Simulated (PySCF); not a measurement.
## Geometry relaxation of CH4ClGa (part 1 of 2)

- system: CH4ClGa
- method: RKS PBE0-D4/def2-TZVP, density fitting (PySCF 2.14.0)

The geometry is a transition state displaced along its imaginary mode. The reaction was set up to form Cl2–H3 and to break Ga1–Cl2 and Ga1–H3 (atoms counted from 1 in the order of the input); sticks are drawn by distance alone.

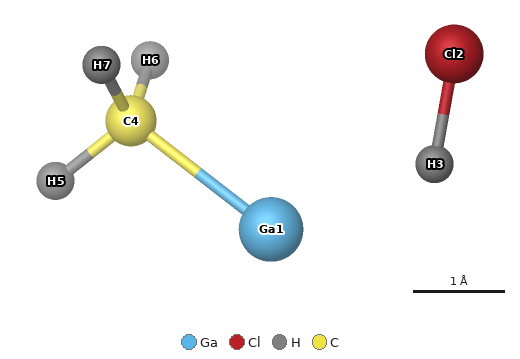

Fig. 1: The starting structure (ball-and-stick view, seen at a tilt; atoms are numbered from 1 in the order of the input). Sticks mark near contacts. Bond lengths as drawn: Cl–H 1.23 Å, C–Ga 2.00 Å and C–H 1.09 to 1.10 Å.

### Key numbers

- outcome: converged
- total energy: −65991.1018 eV
- largest force (length of the vector) at the end: 0.006 eV/Å
- hardware: 4 threads of Intel Xeon, 31 GiB of memory available, shared host
- wall time: 3.3 min (CPU time 11 min)
- peak memory: 1.4 GiB

### The input
```python
import json, numpy as np
from pyscf import gto, scf, dft, mp, cc
EV, BOHR = 27.211386245988, 0.529177210903
mol = gto.M(atom="""
Ga -1.053635 -0.667443 -0.080288
Cl 0.918303 -1.794334 -1.802167
H -0.243059 -1.927361 -1.414441
C -0.035113 0.868146 0.698730
H -0.732350 1.396873 1.361213
H 0.320946 1.573330 -0.057112
H 0.824908 0.550888 1.293865
""", basis="def2-tzvp", charge=0, spin=0, max_memory=7225, verbose=0)
def mean_field(mol, dm=None):
    mf = dft.RKS(mol, xc="pbe0").density_fit()
    mf.conv_tol = 1e-9; mf.grids.level = 4
    mf.kernel(dm0=dm)
    if not mf.converged: mf = mf.newton().run(mf.mo_coeff, mf.mo_occ)
    assert mf.converged
    return mf
def d4(mol):
    from pyscf.dispersion.dftd4 import DFTD4Dispersion
    real = gto.M(atom=[(mol.atom_pure_symbol(i), mol.atom_coord(i)) for i in range(7)], unit='B', charge=mol.charge, spin=None, basis='def2-svp', verbose=0)
    r = DFTD4Dispersion(real, xc="pbe0", atm=True).get_dispersion(grad=True); return r["energy"], r["gradient"]
def energy_and_gradient(mol, dm=None):
    mf = mean_field(mol, dm); e, g = d4(mol)
    return mf, (mf.e_tot + e) * EV, (mf.nuc_grad_method().kernel()[:7] + g) * EV / BOHR
out = {}
# rational-function steps on a BFGS-updated Hessian; the first Hessian (eV/A^2) comes from GFN2-xTB
H = np.load("h0.npy"); x = mol.atom_coords(unit="A").ravel(); dm = old = None; trust = 0.2; steps = []
for it in range(90):
    mol.set_geom_(x.reshape(-1, 3), unit="A"); mf, e, g = energy_and_gradient(mol, dm); g = g.ravel(); dm = mf.make_rdm1()
    print(f"relax step {it + 1}: E = {e:.6f} eV, largest force component {abs(g).max():.4f} eV/A", flush=True); steps.append([e, x.reshape(-1, 3).tolist(), (-g).reshape(-1, 3).tolist()])
    if abs(g).max() < 0.008: out['converged'] = True; break
    if old is not None:
        s, z = x - old[0], g - old[1]
        if s @ z > 1e-8: H = H + np.outer(z, z) / (s @ z) - np.outer(H @ s, H @ s) / (s @ H @ s)
        trust = max(0.03, trust / 2) if e > old[2] + 1e-4 else min(0.35, trust * 1.3)
    w, V = np.linalg.eigh(H); w = np.maximum(abs(w), 0.08); f = V.T @ g; M = np.diag(np.append(w, 0.0)); M[-1, :-1] = M[:-1, -1] = f
    dx = V @ (-f / (w - np.linalg.eigvalsh(M)[0])); big = np.linalg.norm(dx.reshape(-1, 3), axis=1).max(); dx *= min(1, trust / big)
    old = (x, g, e); x = x + dx
out.update(energy=e, forces=steps[-1][2], positions=steps[-1][1], steps=steps)
out['s2'] = mf.spin_square()[0]; out['nelec'] = mol.nelec
print(f"Total energy {out['energy']:.6f} eV, <S^2> {out['s2']:.4f}")
json.dump(out, open("out.json", "w"), default=float)
```

Command:
```bash
OMP_NUM_THREADS=4 python run.py
```

### What the program printed
```
relax step 1: E = -65990.717059 eV, largest force component 3.2452 eV/A
relax step 2: E = -65990.988921 eV, largest force component 0.1472 eV/A
relax step 3: E = -65990.996162 eV, largest force component 0.1996 eV/A
relax step 4: E = -65991.000875 eV, largest force component 0.1763 eV/A
relax step 5: E = -65991.003961 eV, largest force component 0.0963 eV/A
relax step 6: E = -65991.005794 eV, largest force component 0.3011 eV/A
relax step 7: E = -65991.010243 eV, largest force component 0.1626 eV/A
relax step 8: E = -65991.014785 eV, largest force component 0.1189 eV/A
relax step 9: E = -65991.016800 eV, largest force component 0.4894 eV/A
relax step 10: E = -65991.024540 eV, largest force component 0.2297 eV/A
relax step 11: E = -65991.031284 eV, largest force component 0.1477 eV/A
relax step 12: E = -65991.036629 eV, largest force component 0.5403 eV/A
relax step 13: E = -65991.045166 eV, largest force component 0.2301 eV/A
relax step 14: E = -65991.044752 eV, largest force component 0.2455 eV/A
relax step 15: E = -65991.056086 eV, largest force component 0.3034 eV/A
relax step 16: E = -65991.057549 eV, largest force component 0.2227 eV/A
relax step 17: E = -65991.065638 eV, largest force component 0.2179 eV/A
relax step 18: E = -65991.067647 eV, largest force component 0.2352 eV/A
relax step 19: E = -65991.071684 eV, largest force component 0.1855 eV/A
relax step 20: E = -65991.062906 eV, largest force component 0.5031 eV/A
relax step 21: E = -65991.079156 eV, largest force component 0.1636 eV/A
relax step 22: E = -65991.077870 eV, largest force component 0.4425 eV/A
relax step 23: E = -65991.084186 eV, largest force component 0.1727 eV/A
relax step 24: E = -65991.084470 eV, largest force component 0.2495 eV/A
relax step 25: E = -65991.089440 eV, largest force component 0.0839 eV/A
relax step 26: E = -65991.088689 eV, largest force component 0.2361 eV/A
relax step 27: E = -65991.093330 eV, largest force component 0.0963 eV/A
relax step 28: E = -65991.094767 eV, largest force component 0.1313 eV/A
relax step 29: E = -65991.097348 eV, largest force component 0.0660 eV/A
relax step 30: E = -65991.094557 eV, largest force component 0.2750 eV/A
relax step 31: E = -65991.099394 eV, largest force component 0.0354 eV/A
relax step 32: E = -65991.100111 eV, largest force component 0.0635 eV/A
relax step 33: E = -65991.100868 eV, largest force component 0.0609 eV/A
relax step 34: E = -65991.101267 eV, largest force component 0.0635 eV/A
relax step 35: E = -65991.101603 eV, largest force component 0.0248 eV/A
relax step 36: E = -65991.101750 eV, largest force component 0.0163 eV/A
relax step 37: E = -65991.101791 eV, largest force component 0.0109 eV/A
relax step 38: E = -65991.101803 eV, largest force component 0.0100 eV/A
relax step 39: E = -65991.101810 eV, largest force component 0.0055 eV/A
```

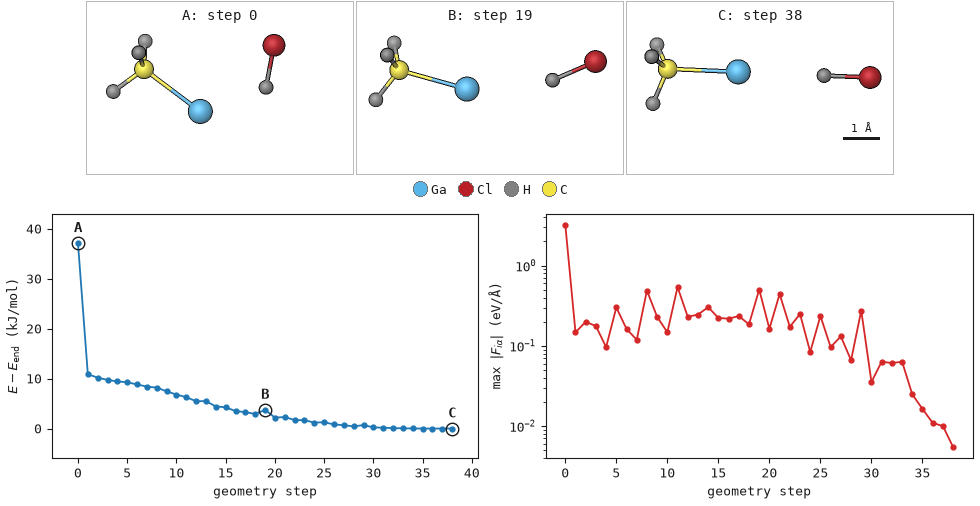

Fig. 2: Frames of the relaxation (ball-and-stick view, seen at a tilt) above the curves, on which the letters mark them (the first geometry is step 0 here and step 1 in the log).

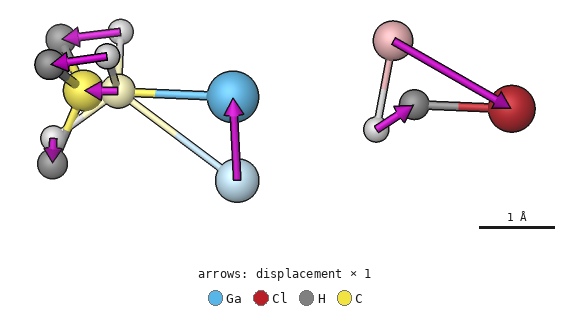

Fig. 3: Start (faint) and end (solid) with the displacements as pink arrows, at true length (ball-and-stick view, seen at a tilt). The two geometries are laid on each other by the best rigid fit. The atom that moves furthest after the best rigid fit is Cl2 (1.84 Å). Largest moves by element: Cl 1.84 Å, Ga 1.14 Å, H 0.81 Å, C 0.47 Å. Among the contacts that change: Cl2–H3 1.232 → 1.313 Å, Ga1–C4 2.001 → 2.013 Å. Among the angles that change: Ga1–C4–H5 106.3° → 110.9°. Over 38 geometry steps the energy falls by 37.1 kJ/mol. Largest force component: 3.2 eV/Å at the start, 0.0055 eV/Å at the end. (Atoms are counted from 1 in the order of the input.)

```
Total energy -65991.101810 eV, <S^2> 0.0000
```

### Trajectory as extended XYZ (Å, eV, eV/Å), 30 of the 39 frames kept, from step=1 to step=39
```
7
Properties=species:S:1:pos:R:3:forces:R:3 step=1 energy=-65990.71706
Ga   -1.0536   -0.6674   -0.0803   -0.5592   0.3389   0.5068
Cl    0.9183   -1.7943   -1.8022    3.2452   0.2164  -1.2041
H    -0.2431   -1.9274   -1.4144   -2.7471  -0.7201   0.5970
C    -0.0351    0.8681    0.6987   -0.0508   0.1372   0.1092
H    -0.7323    1.3969    1.3612    0.0995   0.0628   0.0045
H     0.3209    1.5733   -0.0571   -0.0147   0.0107  -0.0417
H     0.8249    0.5509    1.2939    0.0272  -0.0459   0.0282
7
Properties=species:S:1:pos:R:3:forces:R:3 step=2 energy=-65990.98892
Ga   -1.1430   -0.5973    0.0143   -0.1126  -0.0960  -0.0288
Cl    1.0235   -1.9037   -1.9325    0.1472  -0.0294  -0.0854
H    -0.2098   -2.0723   -1.5430   -0.0929  -0.0222   0.0221
C    -0.0731    0.9249    0.7584    0.0808   0.0828   0.0286
H    -0.6942    1.5186    1.4400    0.1076   0.0311  -0.0186
H     0.2952    1.5750   -0.0447   -0.0625   0.0035   0.0576
H     0.8015    0.5550    1.3072   -0.0673   0.0302   0.0243
7
Properties=species:S:1:pos:R:3:forces:R:3 step=4 energy=-65991.00087
Ga   -1.1543   -0.5869    0.0362    0.0862   0.1168   0.0375
Cl    1.0499   -2.0381   -2.0510   -0.0346  -0.0283  -0.0098
H    -0.1731   -2.1461   -1.6161    0.0351   0.0156   0.0012
C    -0.0897    0.9666    0.7936   -0.1763  -0.0556   0.0959
H    -0.6775    1.5815    1.4842   -0.0543  -0.0364  -0.0023
H     0.2712    1.6250    0.0008    0.0665   0.0208  -0.1137
H     0.7773    0.5957    1.3481    0.0776  -0.0331  -0.0091
7
Properties=species:S:1:pos:R:3:forces:R:3 step=5 energy=-65991.00396
Ga   -1.1368   -0.5620    0.0228    0.0632   0.0383   0.0378
Cl    1.0434   -2.0902   -2.0858   -0.0402  -0.0340  -0.0047
H    -0.1750   -2.1741   -1.6350    0.0395   0.0326   0.0005
C    -0.0873    0.9776    0.8161   -0.0522  -0.0210  -0.0963
H    -0.6913    1.5834    1.4957   -0.0762   0.0372   0.0536
H     0.2641    1.6330    0.0105    0.0205  -0.0059   0.0080
H     0.7889    0.6289    1.3699    0.0455  -0.0472   0.0010
7
Properties=species:S:1:pos:R:3:forces:R:3 step=6 energy=-65991.00579
Ga   -1.0667   -0.5462    0.0414   -0.0489  -0.0575  -0.0656
Cl    1.0203   -2.2109   -2.1750   -0.0983  -0.0376   0.0061
H    -0.1841   -2.2303   -1.6802    0.1036   0.0509   0.0063
C    -0.0978    1.0289    0.8386    0.3011  -0.1082  -0.0957
H    -0.7220    1.6059    1.5224   -0.0293   0.0810   0.0772
H     0.2824    1.6969    0.0535   -0.0866  -0.0305   0.0825
H     0.7773    0.6516    1.3911   -0.1417   0.1020  -0.0106
7
Properties=species:S:1:pos:R:3:forces:R:3 step=8 energy=-65991.01479
Ga   -1.0177   -0.5480   -0.0086    0.0467   0.0057   0.0019
Cl    1.0778   -2.2924   -2.2553   -0.0414  -0.0365  -0.0090
H    -0.1053   -2.2453   -1.7189    0.0371   0.0533   0.0222
C    -0.1197    1.0372    0.8702   -0.1189   0.0233   0.0231
H    -0.8049    1.5772    1.5360    0.0316  -0.0367  -0.0364
H     0.2304    1.7427    0.1091    0.0148   0.0170  -0.0167
H     0.7474    0.7270    1.4614    0.0299  -0.0261   0.0147
7
Properties=species:S:1:pos:R:3:forces:R:3 step=9 energy=-65991.01680
Ga   -0.9584   -0.5577   -0.0491    0.1389   0.0812   0.0519
Cl    1.1231   -2.3911   -2.3506   -0.4894   0.0395   0.2443
H    -0.0279   -2.2147   -1.7237    0.4597  -0.0100  -0.2142
C    -0.1511    1.0473    0.8978   -0.2874   0.1136   0.1047
H    -0.8787    1.5566    1.5541    0.1513  -0.1559  -0.1675
H     0.1828    1.7807    0.1538    0.0157  -0.0147   0.0009
H     0.7142    0.7786    1.5125    0.0115  -0.0536  -0.0201
7
Properties=species:S:1:pos:R:3:forces:R:3 step=10 energy=-65991.02454
Ga   -0.9349   -0.5981   -0.0555    0.0933   0.1013   0.0587
Cl    1.1672   -2.3189   -2.3280   -0.0594  -0.0304   0.0053
H     0.0252   -2.1793   -1.7096    0.0520   0.0314  -0.0035
C    -0.1765    1.0302    0.8870   -0.2297   0.0893   0.0950
H    -0.9157    1.5147    1.5461    0.1165  -0.1233  -0.1410
H     0.1452    1.7779    0.1520    0.0052  -0.0254  -0.0017
H     0.6922    0.7739    1.5023    0.0223  -0.0428  -0.0128
7
Properties=species:S:1:pos:R:3:forces:R:3 step=11 energy=-65991.03128
Ga   -0.8891   -0.6083   -0.0608    0.0539   0.0525   0.0156
Cl    1.1728   -2.3429   -2.3565   -0.0675  -0.0244   0.0106
H     0.0586   -2.1476   -1.6964    0.0628   0.0147  -0.0150
C    -0.1923    1.0327    0.8895   -0.1477   0.0516   0.0679
H    -0.9446    1.4921    1.5447    0.0362  -0.0606  -0.0675
H     0.1230    1.7921    0.1657    0.0093  -0.0004  -0.0267
H     0.6748    0.7848    1.5090    0.0530  -0.0333   0.0152
7
Properties=species:S:1:pos:R:3:forces:R:3 step=13 energy=-65991.04517
Ga   -0.7420   -0.5349   -0.1337   -0.0253  -0.0738  -0.0491
Cl    1.1528   -2.5493   -2.4449   -0.1634   0.0023   0.0595
H     0.0983   -2.1723   -1.7546    0.1725   0.0024  -0.0563
C    -0.2181    1.0846    0.9339    0.2301  -0.1612  -0.0046
H    -1.0346    1.4857    1.5316   -0.1362   0.0899   0.0967
H     0.1395    1.8654    0.2575   -0.0025   0.1064  -0.0270
H     0.6108    0.8292    1.6082   -0.0751   0.0342  -0.0192
```
